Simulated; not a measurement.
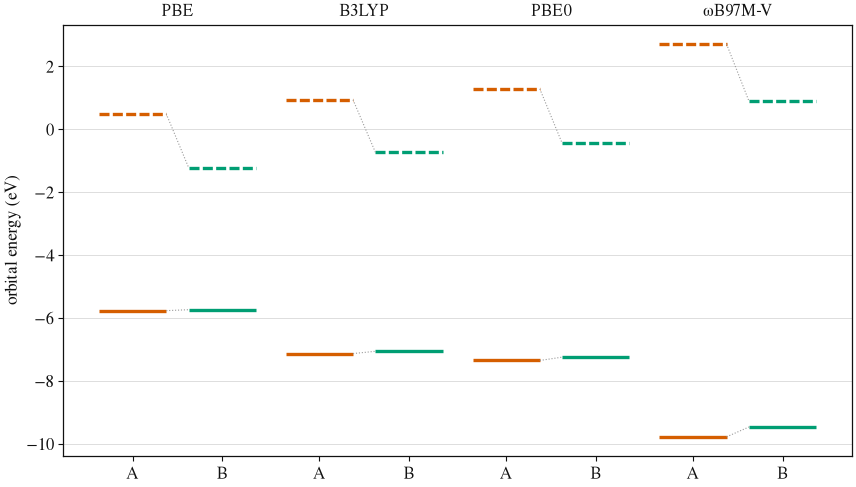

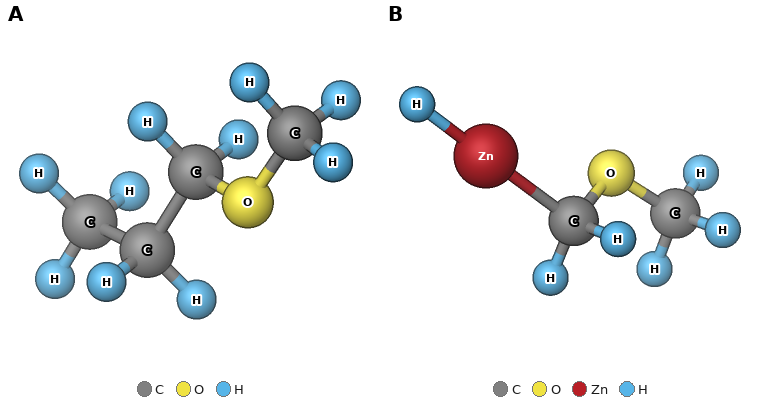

One change: A, C₄H₁₀O (SMILES CCCOC), becomes B, C₂H₆OZn (SMILES CO[CH2][ZnH]). C₂H₅ on C is replaced by ZnH. HOMO (solid) and LUMO (dashed) computed in def2-TZVPP at PBE0-D4/def2-TZVP geometries, both minima by their frequencies, gas phase. Empty levels above zero depend strongly on the basis.

Question: What does the change do to HOMO and LUMO?

Answer: PBE: the HOMO rises by 0.03 eV, the LUMO falls by 1.71 eV, and the separation goes from 6.26 to 4.52 eV. B3LYP: the HOMO rises by 0.07 eV, the LUMO falls by 1.67 eV, and the separation goes from 8.07 to 6.33 eV. PBE0: the HOMO rises by 0.11 eV, the LUMO falls by 1.74 eV, and the separation goes from 8.64 to 6.80 eV. ωB97M-V: the HOMO rises by 0.31 eV, the LUMO falls by 1.82 eV, and the separation goes from 12.49 to 10.36 eV.

Question: Do the functionals agree on the effect?

Answer: They agree on the direction for both levels; the HOMO shift lies between 0.03 and 0.31 eV and the LUMO shift between −1.82 and −1.67 eV, while the separations themselves differ by up to 6.2 eV between functionals.

Caveats: one conformer of each flexible molecule.
